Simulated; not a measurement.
# Calculations on SiH₃F₃

**1. Relaxation**

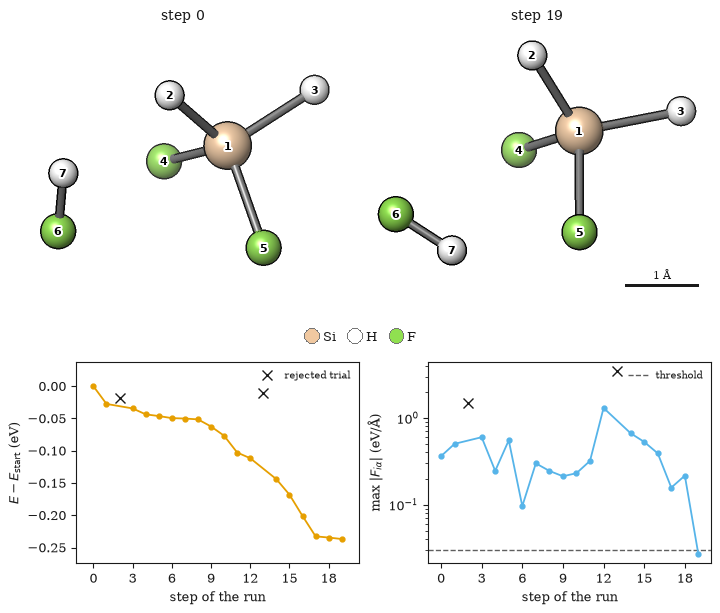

First and last geometry of a relaxation of SiH3F3, with the history of the run. A ball-and-stick model, seen at a tilt.

The run was meant to prepare an end point of a later path (reaction) calculation, from a guessed geometry; whether the relaxed structure still is that end point isn't judged here.

Level of theory: RKS PBE0-D4/def2-SVP.

Input file:
```yaml
crystal:
  periodic: [false, false, false]
  atoms:
    - { symbol: Si, position_ang: [0.228252, 0.0, -0.064188] }
    - { symbol: H, position_ang: [0.150768, 0.0, 1.403479] }
    - { symbol: H, position_ang: [1.625081, 0.0, -0.549792] }
    - { symbol: F, position_ang: [-0.483753, 1.317511, -0.643594] }
    - { symbol: F, position_ang: [-0.483753, -1.317511, -0.643595] }
    - { symbol: F, position_ang: [-2.270876, -1.0e-06, 1.1828] }
    - { symbol: H, position_ang: [-1.653819, 2.0e-06, 1.868691] }
basis:
  gaussian: { orbitals: def2-SVP }
hamiltonian:
  xc: pbe0
  dispersion: d4
relax:
  f_tol: 0.03
  max_steps: 50
output:
  orbitals: {}
```

Command:
```bash
dft run input.yaml --threads 1 --pin off --max-ram 2048MiB --backend cpu --events-out ev --progress --plain --runs-dir out
```

Did the run converge, and what did it change?

Answer. It converged. Over 17 accepted moves (19 points after the start) the energy falls by 0.237 eV. The largest force component goes from 0.36 to 0.027 eV/Å. The line search rejected the trial steps at points 2, 13 of the run, counted from 0. The largest move after the best rigid fit is that of H7, 1.18 Å. By element the largest moves are H 1.18 Å, F 0.62 Å, Si 0.21 Å. Among the contacts that change: Si1–F5 1.606 → 1.634 Å, Si1–H2 1.470 → 1.476 Å, F6–H7 0.923 → 0.927 Å. Bond angles that change, for instance: F4–Si1–F5 110.3° → 107.1°, H2–Si1–H3 112.2° → 114.9°. The run took 41 s on 1 thread of Arm Neoverse V2, on a shared host, peak memory 0.14 GiB.

**2. Relaxation**

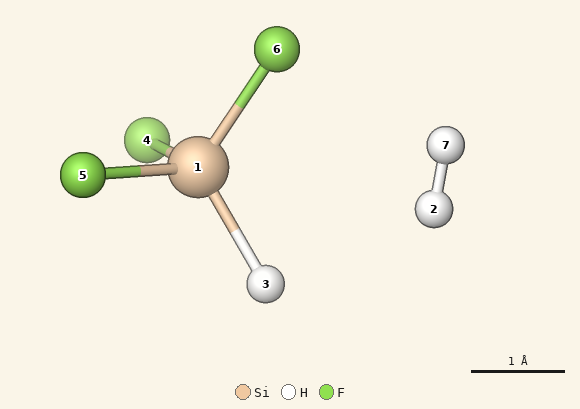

SiH$_{3}$F$_{3}$, before the relaxation. Style: ball-and-stick. Shown at a tilt.

The run was meant to prepare an end point of a later path (reaction) calculation, from a guessed geometry; whether the relaxed structure still is that end point isn't judged here.

Method: RKS PBE0-D4/def2-SVP.

Input file:
```yaml
crystal:
  periodic: [false, false, false]
  atoms:
    - { symbol: Si, position_ang: [-0.452454, 1.0e-06, -0.379151] }
    - { symbol: H, position_ang: [0.146808, 1.4e-05, 2.226815] }
    - { symbol: H, position_ang: [0.863583, 0.0, 0.258079] }
    - { symbol: F, position_ang: [-0.607143, 1.298547, -1.301997] }
    - { symbol: F, position_ang: [-0.607146, -1.298549, -1.30199] }
    - { symbol: F, position_ang: [-1.689795, 6.0e-06, 0.628282] }
    - { symbol: H, position_ang: [-0.541954, -2.0e-05, 2.423762] }
basis:
  gaussian: { orbitals: def2-SVP }
hamiltonian:
  xc: pbe0
  dispersion: d4
relax:
  f_tol: 0.03
  max_steps: 50
```

Command:
```bash
dft run input.yaml --threads 1 --pin off --max-ram 2048MiB --backend cpu --events-out ev --progress --plain --runs-dir out
```

> What does the optimiser find from here?

The energy falls by 0.254 eV in 10 accepted moves (11 points after the start). The largest force component goes from 1.7 to 0.023 eV/Å. The line search rejected the trial step at point 8 of the run, counted from 0. The forces were under the threshold at step 9 (counted from 0), but the run went on from there. H2 moves most after the best rigid fit: 1.04 Å. By element the largest moves are H 1.04 Å, Si 0.29 Å, F 0.29 Å. Among the contacts that change: H2–H7 0.716 → 0.762 Å. Bond angles that change, for instance: H3–Si1–F6 115.0° → 110.8°. Cost: 23 s on 1 thread of Arm Neoverse V2, on a shared host, peak memory 0.14 GiB.

History of the run:

| step | E − E(0), eV | largest force component, eV/Å | note |
| --- | --- | --- | --- |
| 0 | 0.0000 | 1.7459 |  |
| 1 | -0.1493 | 0.3239 |  |
| 2 | -0.2053 | 0.2592 |  |
| 3 | -0.2328 | 0.3245 |  |
| 4 | -0.2461 | 0.2430 |  |
| 5 | -0.2509 | 0.1097 |  |
| 6 | -0.2531 | 0.0349 |  |
| 7 | -0.2536 | 0.0506 |  |
| 8 | -0.2058 | 1.4206 | rejected |
| 9 | -0.2540 | 0.0039 |  |
| 10 | -0.2541 | 0.0544 |  |
| 11 | -0.2542 | 0.0228 |  |

The structure at the end:

```xyz
7

Si   -0.4600    0.0000   -0.6681
H     0.0854    0.0000    3.2686
H     0.8847    0.0000   -0.0854
F    -0.6917    1.2941   -1.5772
F    -0.6917   -1.2941   -1.5772
F    -1.5779    0.0000    0.4788
H    -0.4370    0.0000    2.7144
```

After the run, drawn alike:

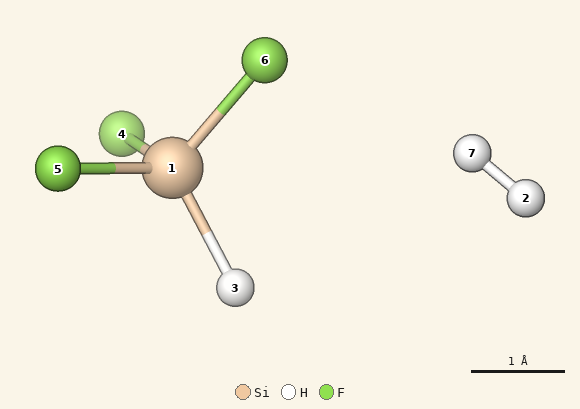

**3. Path**

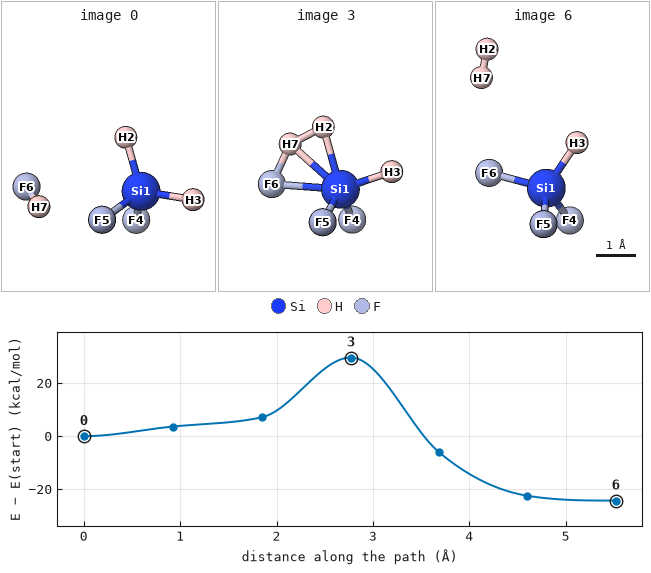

A search for the minimum-energy path of SiH3F3 by the nudged elastic band. Images are numbered from 0 (start) to 6 (end). The picture is a ball-and-stick view, seen from a free direction.

Level of theory: RKS PBE0-D4/def2-SVP. Settings: 5 movable images; climbing image; force threshold 0.03 eV/Å; iteration limit 60; starting path through a guess of the saddle point.

What happens along the path, and what is the barrier?

Forward barrier 29.6 kcal/mol, backward barrier 53.9 kcal/mol, with image 3 at the top; the reaction energy is −24.3 kcal/mol. Breaking: F6–H7 (0.93 → 1.17 at the top → 2.51 Å), Si1–H2 (1.48 → 1.69 at the top → 3.97 Å). Forming: H2–H7 (2.95 → 1.01 at the top → 0.76 Å), Si1–F6 (3.03 → 1.88 at the top → 1.60 Å). The band converged in 11 iterations. The largest component of the band force went from 53 to 0.009 eV/Å. The climbing image converged on the top of the path. Its vibrational analysis gives one imaginary mode (1101i cm⁻¹), as a transition state must have.
